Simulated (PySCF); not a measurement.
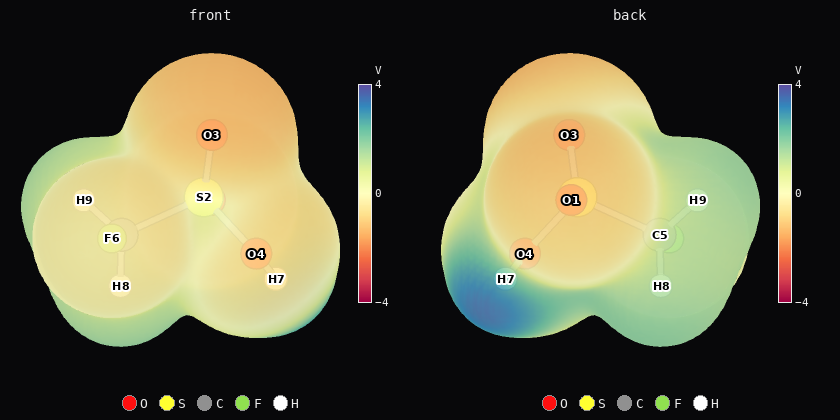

CH3FO3S (SMILES O=S(=O)(O)CF). The molecular electrostatic potential painted on the density surface at 0.002 e/bohr³, seen from the front and from behind; red is negative and blue positive.

Geometry: PBE0-D3(BJ)/def2-SVP.

Theory: DFT single point, gas phase, functional B3LYP (PySCF).

Input

```
{"job": {"kind": "sp", "xc": "B3LYP", "basis": "def2-TZVP", "d3": "d3bj", "grid": 2}, "charge": 0, "multiplicity": 1}
O     -0.762460    -1.320019    -1.007000
S     -0.523495    -0.529399     0.186752
O     -0.606919    -1.063656     1.520749
O     -1.498038     0.761725     0.114962
C      1.097936     0.227395    -0.035068
F      1.395571     1.050717     0.984821
H     -1.941636     0.738747    -0.747394
H      1.074176     0.762082    -0.997295
H      1.797162    -0.623648    -0.082987
```

Launched as:

```sh
OMP_NUM_THREADS=1 python redox_run.py task.json out
```

> Which sites attract a positive test charge, and which a negative one?

A positive charge is drawn to the negative regions and a negative charge to the positive ones. The most negative region (about −1.3 V) lies over O3, the most positive (about +3.4 V) over H7. O3 is a likely acceptor of a hydrogen bond.

> What dipole moment does the calculation give?

Its dipole moment is 3.48 D.

The PySCF run behind this (9 atoms in its input) took 36 s of wall time on one thread of Intel Xeon at 2.5 GHz, with a peak memory of 0.65 GiB. The host was shared, so the time is rough.
